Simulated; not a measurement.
# SiC/Be2C/HfN: a contact from a semiconductor to a metal, part 4 of 6

Wanted: barrier heights, local density of states and T(E) for SiC/Be2C/HfN. The semiconductor is SiC zinc blende(111), undoped, with its far face capped by hydrogen, and the metal is HfN rock salt(111), with Be2C fluorite(111) between them (whole trilayers). After relaxation the nearest pair at the metal is N–Be at 1.65 Å, along the normal. The common net has a side of 3.097 Å, which strains the semiconductor by +0.0 %, the layer between by +1.1 % and the metal by -3.3 %, against typed lattice constants near PBE's. The first steps treat the bulk crystals alone.

PBE DFT, plane waves, PAW files (the session's first sound run).

So far. Step 4 (Relaxation): The largest force component on a free atom ends at 0.029 eV/Å. The work functions of the outer faces are 3.10 and 7.93 eV.

### Step 5. T(E) from the semiconductor into the metal, atomic planes in the barrier 6, gap between the electrodes 7.88 Å

This step: PBE DFT, plane waves, PAW files; ballistic transmission by layer matching between semi-infinite leads.

System of this step: SiC/Be2C/HfN. The cell holds 34 atoms: 9 C, 7 Si, 4 Be, 7 N, 6 Hf and 1 H. Its edges and angles: a = 3.097 Å, b = 3.097 Å, c = 54.802 Å, α = 90.0°, β = 90.0°, γ = 120.0°. Regions: left electrode, 14 atoms (7 C and 7 Si); barrier, 6 atoms (4 Be and 2 C); right electrode, 13 atoms (7 N and 6 Hf). Vacuum lies along c.

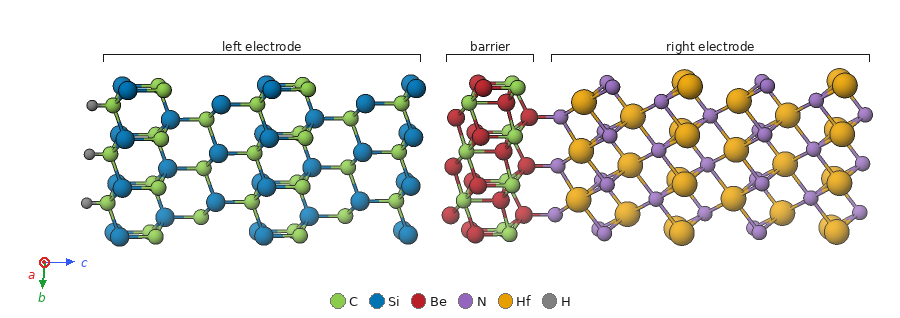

The cell of this step (carbon green, silicon blue, beryllium red, nitrogen purple, hafnium orange, hydrogen grey). Bonds to atoms that aren't drawn are left out. 1×3×1 cells are drawn. Some periodic images of atoms are drawn too.

The semiconductor is one lead and the metal the other. The lead's open channels mark its band edges against the Fermi level.

input.yaml reads:

```yaml
crystal:
  lattice:
    - [3.097, 0.0, 0.0]
    - [-1.5485, 2.6820806755, 0.0]
    - [0.0, 0.0, 54.8015228618]
  atoms:
    - { symbol: C, position: [0.66666667, 0.33333333, 0.1478061115] }
    - { symbol: Si, position: [0.0, 0.0, 0.1593406329] }
    - { symbol: C, position: [0.0, 0.0, 0.1939484868] }
    - { symbol: Si, position: [0.33333333, 0.66666667, 0.2054830081] }
    - { symbol: C, position: [0.33333333, 0.66666667, 0.240090862] }
    - { symbol: Si, position: [0.66666667, 0.33333333, 0.2516253833] }
    - { symbol: C, position: [0.66666667, 0.33333333, 0.2862332372] }
    - { symbol: Si, position: [0.0, 0.0, 0.2977677585] }
    - { symbol: C, position: [0.0, 0.0, 0.3323756124] }
    - { symbol: Si, position: [0.33333333, 0.66666667, 0.3439101338] }
    - { symbol: C, position: [0.33333333, 0.66666667, 0.3785179877] }
    - { symbol: Si, position: [0.66666667, 0.33333333, 0.390052509] }
    - { symbol: C, position: [0.66666667, 0.33333333, 0.4248131508] }
    - { symbol: Si, position: [0.0, 0.0, 0.436174939] }
    - { symbol: Be, position: [0.33333333, 0.66666667, 0.479550625] }
    - { symbol: C, position: [0.66666667, 0.33333333, 0.4895366172] }
    - { symbol: Be, position: [0.0, 0.0, 0.5006949468] }
    - { symbol: Be, position: [0.66666667, 0.33333333, 0.5251900383] }
    - { symbol: C, position: [0.0, 0.0, 0.5335698127] }
    - { symbol: Be, position: [0.33333333, 0.66666667, 0.5498244323] }
    - { symbol: "N", position: [0.33333333, 0.66666667, 0.5799510647] }
    - { symbol: Hf, position: [0.66666667, 0.33333333, 0.5997382391] }
    - { symbol: "N", position: [0.0, 0.0, 0.6245399467] }
    - { symbol: Hf, position: [0.33333333, 0.66666667, 0.6493125844] }
    - { symbol: "N", position: [0.66666667, 0.33333333, 0.674085222] }
    - { symbol: Hf, position: [0.0, 0.0, 0.6988578597] }
    - { symbol: "N", position: [0.33333333, 0.66666667, 0.7236304974] }
    - { symbol: Hf, position: [0.66666667, 0.33333333, 0.748403135] }
    - { symbol: "N", position: [0.0, 0.0, 0.7731757727] }
    - { symbol: Hf, position: [0.33333333, 0.66666667, 0.7979484104] }
    - { symbol: "N", position: [0.66666667, 0.33333333, 0.822721048] }
    - { symbol: Hf, position: [0.0, 0.0, 0.8474936857] }
    - { symbol: "N", position: [0.33333333, 0.66666667, 0.8722663234] }
    - { symbol: H, position: [0.66666667, 0.33333333, 0.1277336766] }
kpoints:
  mp_grid: { grid: [12, 12, 1] }
scf:
  occupations: { method: fermi_dirac, width: 0.1 }
  max_iter: 150
hamiltonian:
  xc: pbe
efield:
  axis: 3
  dipole_correction: true
output:
  transmission:
    kmesh: [18, 18]
    e_range: [-2.5, 2.5]
    de: 0.05
    leads: [[5, 7], [26, 28]]
  dos: { projected: true, e_range: [-6, 5], de: 0.05 }
  write_potential: true
  write_density: true
  volumetric_format: npy
  elf: true
```

Run with:

```
dft run input.yaml --threads 4 --pin off --max-ram 10240MiB --backend cpu --events-out ev --progress --plain --runs-dir out
```

Numbers of over 12 decimals in the logs are rounded to 6 here.

The log of the run:

```text
[...]
Crystal: 34 atoms, lattice volume = 455.204 Å³
Basis set: ecut = 420 eV, 8859 PW (Γ)
Bands: 166, of which v1, the nominal top of the filled ones, is band 132 counted from 1 (131 counted from 0)
Symmetry: 6 space group operations
[...]
k-points: 19 of 144 (time reversal used)
[...]
SCF iter   1: F=—  HF=-104132.310361 eV  |F-HF|=—  |Δ(HF+E_count)|=         —  Δρ=1.45e-2  dr2=7.00e1  ethr=1.77e-3  p=-0.228 e·Å  D=-9.08e-2 V/Å  ΔV_dip=4.98 eV  dr2_dipole=4.17e1  V_vac-E_F(+/−)=7.66/2.71 eV  ⟨swp⟩=7.4  Hψ=14661  notcnv=0  defer=165
[...]
SCF iter  23: F=-104131.832016 eV  HF=-104131.832016 eV  |F-HF|=2.11e-8  |Δ(HF+E_count)|=   6.89e-8  Δρ=2.72e-6  dr2=5.46e-8  ethr=3.79e-11  p=-0.222 e·Å  D=-8.82e-2 V/Å  ΔV_dip=4.83 eV  dr2_dipole=1.03e-9  V_vac-E_F(+/−)=8.18/3.35 eV  ⟨swp⟩=19.2  Hψ=17329  notcnv=0
WARN: efield: at this solve's end the planar-averaged density reaches 1.12e-5 e/Å³ inside the ramp window [0.9318, 0.0682] (bound 1e-5 e/Å³), and -1.27e-6 e/Å³ on another of its planes; the window's nearer edge stands 3.26 Å from this solve's nearest atom along the axis. Its work functions, free energy, forces, stress, dipole, levels and responses can be off, and this figure does not tell by how much. A short vacuum, a low `basis.ecutwfc` or `basis.ecutrho_ratio` and negative occupations (`scf.occupations.method`) can put density there. See the manual's quickstart, § The vacuum guard
SCF 1 converged in 23 iterations: F = -104131.832016 eV  dr2 = 5.46e-8
[...]
transmission: 161 of 1591 steps passed
transmission: 321 of 1591 steps passed
[...]
transmission: 1591 of 1591 steps passed
WARN: The output density's exchange-correlation potential varies sharply where the density is thin. Do not read a vacuum level from v_tot or v_xc, or from such a field of the output density. On a cell that repeats whose density bears no net charge and no dipole along the vacuum's axis use v_es (v_loc + v_h of the components); under efield.dipole_correction with no amplitude use v_es + v_field, which holds any externa [...]
SCF converged after 23 iterations
Free energy (F): -104131.832016 eV
[...]
Internal energy: -104131.596767 eV  (E = F + TS)
E sigma→0 (E₀):  -104131.714392 eV
Entropy (-TS):   -0.235249 eV (-6.919 meV/atom)
Fermi energy:    9.794726 eV
Dipole field:    D = -0.088162 V/Å  (p = -0.221782 e·Å, saw-weighted, corrected)
Work function:   Φ+ = 8.1823 eV   Φ− = 3.3509 eV
[...]
Vacuum region:   at the solve's end the planar-averaged density reaches 1.12e-5 e/Å³ inside the ramp window [0.9318, 0.0682] (bound 1e-5 e/Å³), and -1.27e-6 e/Å³ on another of its planes
[...]
--- Band table (eV; the first three rows and the last of 19) ---
  k-point 0: bands = [... 128 lower, 9.6329, 10.1233, 10.1699, 10.1699, 10.4675, 10.4675, 10.7974, 10.7974, ... 30 higher]
  k-point 1: bands = [... 128 lower, 9.6371, 9.9098, 9.9664, 10.2867, 10.3101, 10.3384, 10.5886, 11.0028, ... 30 higher]
  k-point 2: bands = [... 128 lower, 9.1692, 9.6204, 9.7444, 9.8550, 10.2144, 10.6670, 10.8390, 11.0578, ... 30 higher]
  k-point 18: bands = [... 128 lower, 8.9291, 8.9337, 9.8379, 10.8956, 10.9264, 10.9456, 11.2852, 11.4352, ... 30 higher]
--- Transmission ---
  basis      : 73 plane waves across, 43 finite elements along
  points     : 37, standing for a mesh of 18 x 18
  energies   : 101 from -2.500000 to 2.500000 eV about the Fermi level, 0.050000 eV apart; the leads are filled to 0.000000 eV, and channels, transmission and decay are at 0.000000 eV
  crystal 0  : C1Si1, at the sites [5, 7], period 2.5287 Å, over 17.70 Å; its Hamiltonian steps by up to 14.2 meV
    offset         : up to 0.0000 Å between an atom of the period and one for which it stands
    channels       : 0.000000e0 a spin
    conductance    : none, the energies end too early or step too widely for 300 K: set another output.transmission.e_range or a lower de, or, where they end at an eighth of basis.ecutwfc, a higher one
    slowest decay  : 0.1809 /Å at (0.5000, 0.0000)
  crystal 1  : N1Hf1, at the sites [26, 28], period 2.7152 Å, over 16.29 Å; its Hamiltonian steps by up to 83.1 meV: too much for a lead, lay more layers or, if its atoms are ordered, name the step of that order
[...]
channels       : 1.185185e0 a spin
[...]
slowest decay  : 0.4006 /Å at (0.3333, 0.3333)
  junction   : crystal 0 to crystal 1, 16.95 to 38.47 Å
    transmission   : 0.000000e0 a spin
[...]
```

Run time: 4.1 min. Hardware: 4 threads of Arm Neoverse V1, shared host; peak memory 2.8 GiB; 16 min of CPU time.

Numbers from this step:

```yaml
free_energy: -104131.8320 eV
fermi_energy: 9.795 eV
level_to_which_the_leads_are_filled: 0 eV from the Fermi level
transmission_at_the_fermi_level_a_spin_zone_mean: 0
channels_of_the_lower_lead: 0
channels_of_the_upper_lead: 1.185
potential_step_in_the_lower_lead: 14.2 meV
potential_step_in_the_upper_lead: 83.1 meV
```

One spin. Table of transmission, zone mean by energy, zero at the Fermi level:

| energy (eV) | transmission, zone mean |
| --- | --- |
| -2.5000 | 0.0671 |
| -2.4000 | 0.0887 |
| -2.3000 | 0.0650 |
| -2.2500 | 0.0544 |
| -2.0500 | 0.0391 |
| -2.0000 | 0.0118 |
| -1.7500 | 0.00535 |
| -1.5000 | 0.00465 |
| -1.2500 | 0.00343 |
| -1.0000 | 0.00523 |
| -0.7500 | 0 |
| -0.5000 | 0 |
| -0.2500 | 0 |
| 0.0000 | 0 |
| 0.2500 | 0 |
| 0.5000 | 0 |
| 0.7500 | 1.1e-4 |
| 1.0000 | 2.6e-4 |
| 1.2500 | 4.6e-4 |
| 1.5000 | 8.1e-4 |
| 1.7500 | 0.00144 |
| 2.0000 | 0.00248 |
| 2.2500 | 0.00668 |
| 2.5000 | 0.0108 |

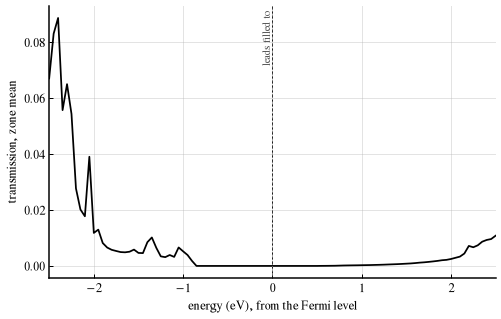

Transmission, zone mean, plotted against energy.

One spin. The open channels, zone mean by energy, zero at the Fermi level:

| energy (eV) | lower lead | upper lead |
| --- | --- | --- |
| -2.500 | 1.52 | 0.287 |
| -2.000 | 1.21 | 0.417 |
| -1.500 | 0.583 | 0.620 |
| -1.000 | 0.157 | 0.864 |
| -0.500 | 0 | 1.03 |
| 0.000 | 0 | 1.19 |
| 0.500 | 0 | 1.46 |
| 1.000 | 0.120 | 1.59 |
| 1.500 | 0.213 | 1.70 |
| 2.000 | 0.343 | 1.65 |
| 2.500 | 0.602 | 2.21 |

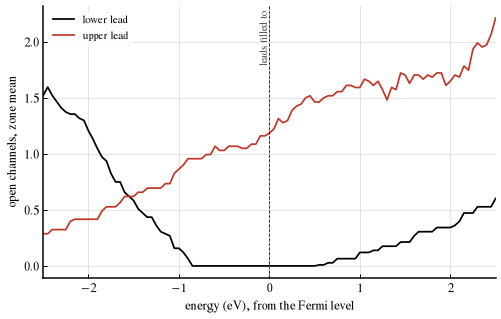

Open channels, zone mean against energy.

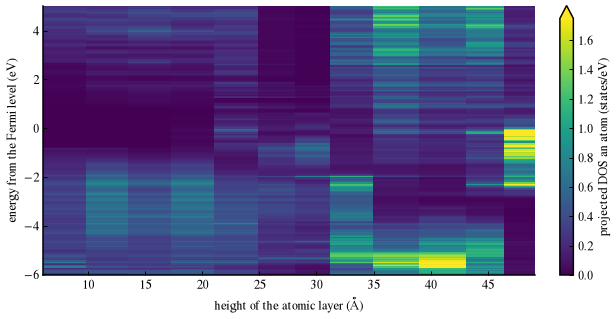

Projected DOS an atom over height of the atomic layer and energy from the Fermi level. Layers: H C Si C Si C Si C Si C Si C Si C Si Be C Be Be C Be N Hf N Hf N Hf N Hf N Hf N Hf N; projections on atoms miss part of the total, and the computed bands can run out at the top of the range; a column is the mean of 3 neighbouring layers, the last of those left over.

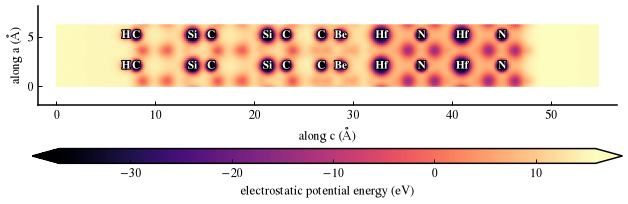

Electrostatic potential energy in the ca plane at fractional y = 0.333, with atoms of C and Si and Be and Hf and N and H within 0.2 Å of it. With pseudopotentials it is smooth inside the atoms' cores, unlike the true potential.

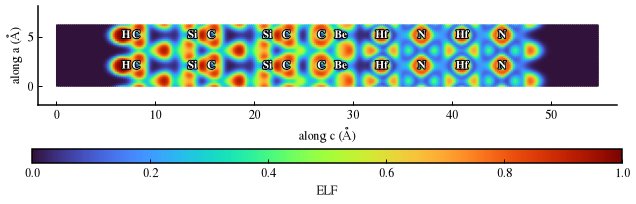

ELF in the ca plane at fractional y = 0.333, with atoms of C and Si and Be and Hf and N and H within 0.2 Å of it. It is the smooth field of the valence electrons, not physical close to the nuclei.

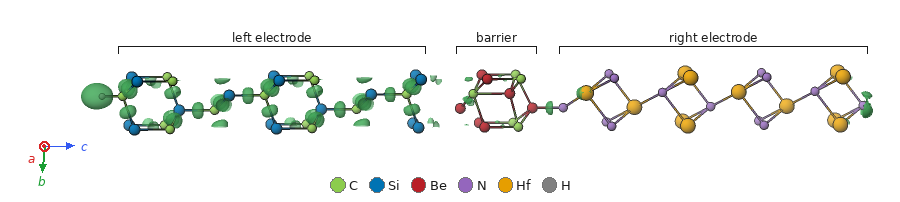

Surface of ELF = 0.85. Bonds to atoms that aren't drawn are left out.

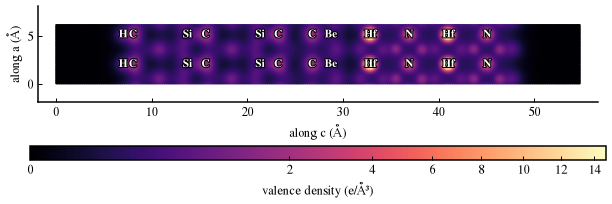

Valence density in the ca plane at fractional y = 0.333, with atoms of C and Si and Be and Hf and N and H within 0.2 Å of it. It is the smooth field of the valence electrons, not physical close to the nuclei. The colour scale is stretched toward low values.

The semiconductor's channels close between -0.90 and +0.55 eV. In the worse lead the potential repeats within 83 meV, which the program flags as too much for a lead, so the metal lead, which has this step, is on the short side. At one or more of this run's solves the program warned of density in the dipole ramp over its bound, where dipole, forces and levels can be off.

[end of part 4 of 6]

[Logs are printed without paths, hosts, clocks, repeated set-up lines and the standing remarks that a program may print on its own settings, such as how far it seeks lower states.]

[Hosts, paths, dates, database ids (printed as entryN), source tags and the programs' standing remarks are cut or masked in the printed files.]
